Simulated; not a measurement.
# Bands of 2H-MoSSe bilayer, 2H (AA') along high-symmetry lines

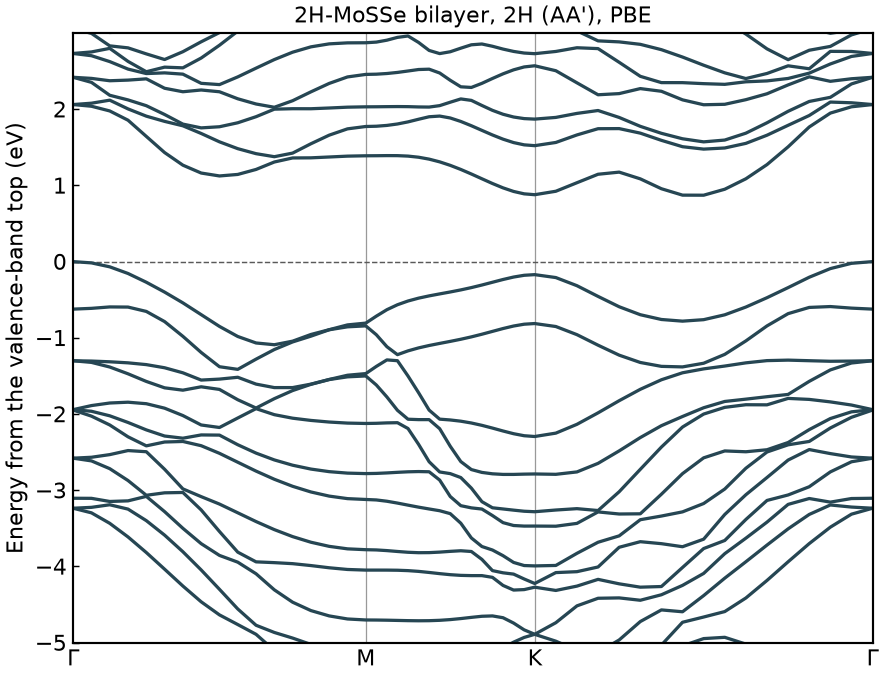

2H-MoSSe bilayer, 2H (AA'), with a = 3.214 Å in the plane. The bands below were calculated with the PBE functional (a plane-wave cutoff of 420 eV and 18 × 18 × 1 k-points). Zero is the top of the valence band.

On the lines shown, the highest filled state is at Γ, the lowest empty one between K and Γ (about 50 % of the way from K). That makes an indirect gap of 0.87 eV. Vertical transitions start at 1.05 eV, at K. Another minimum, at K, lies only 7 meV higher. Gaps from PBE tend to fall short of measured ones, often by a third or more. The run leaves out spin–orbit coupling, which splits some of these bands by up to a few tenths of an eV.

Cost of the run (SCF, bands and DOS, PBE-D3(BJ), MoSeS, 6 atoms, k-mesh 18×18×1, cutoff 420 eV): 33 s of wall time on 4 threads of Arm Neoverse V2, shared host.
